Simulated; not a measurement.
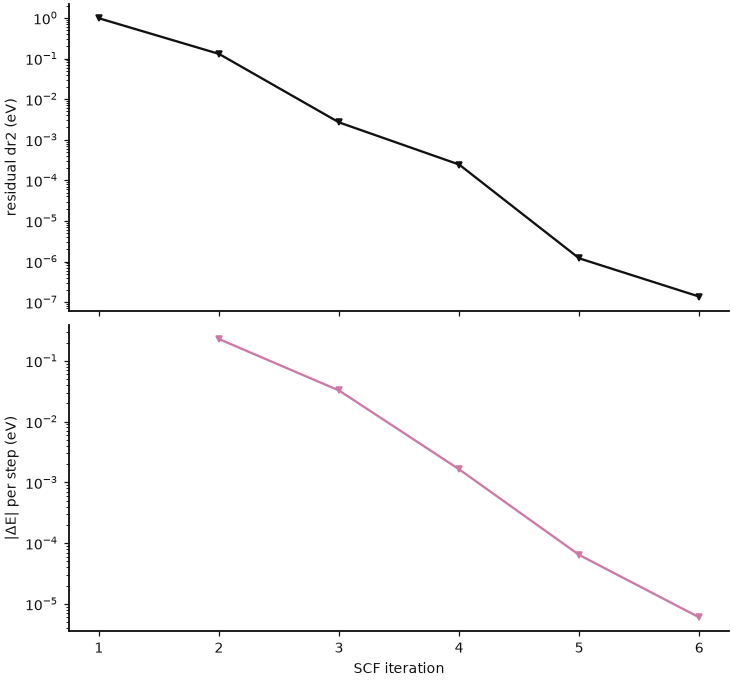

The plot shows the SCF iterations of a calculation: density residual dr2, step-to-step change of the Harris–Foulkes energy.

Au (1 atom in the cell), run with an electronic-structure code.

```
crystal:
  lattice:
    - [2.7484102408, 0.0, 0.0]
    - [0.0, 2.7484102408, 0.0]
    - [0.0, 0.0, 2.7484102408]
  atoms:
    - { symbol: Au, position: [0.5, 0.5, 0.5] }
  symmetry: { detect: false }
basis:
  ecutwfc: 420
kpoints:
  mp_grid: { grid: [20, 20, 20] }
hamiltonian:
  xc: pbe
scf:
  occupations: { method: gaussian, width: 0.1 }
  initial_density: { chi_scale: 0.3 }
output:
  forces: true
  eigenvalues: true
  stress: true
```

Command:
```bash
dft run input.yaml --threads 1 --pin off --max-ram 2560MiB --backend cpu --events-out ev --progress --plain --runs-dir out
```

Q: Was self-consistency reached?

A: It was still iterating, at step 6, when the time limit ended it. The residual is still falling at the last step (down to 1.4 × 10⁻⁷).

Q: What is the residual at the start and at the end?

A: It starts near 1 and ends near 10⁻⁷ eV.

Timing: the run behind this was stopped at its time limit after 3 min of wall time on one thread of Intel Xeon at 2.5 GHz (Skylake/Cascade Lake), with a peak memory of 1.4 GiB. The host was shared, so the time is rough. The program was a development build.
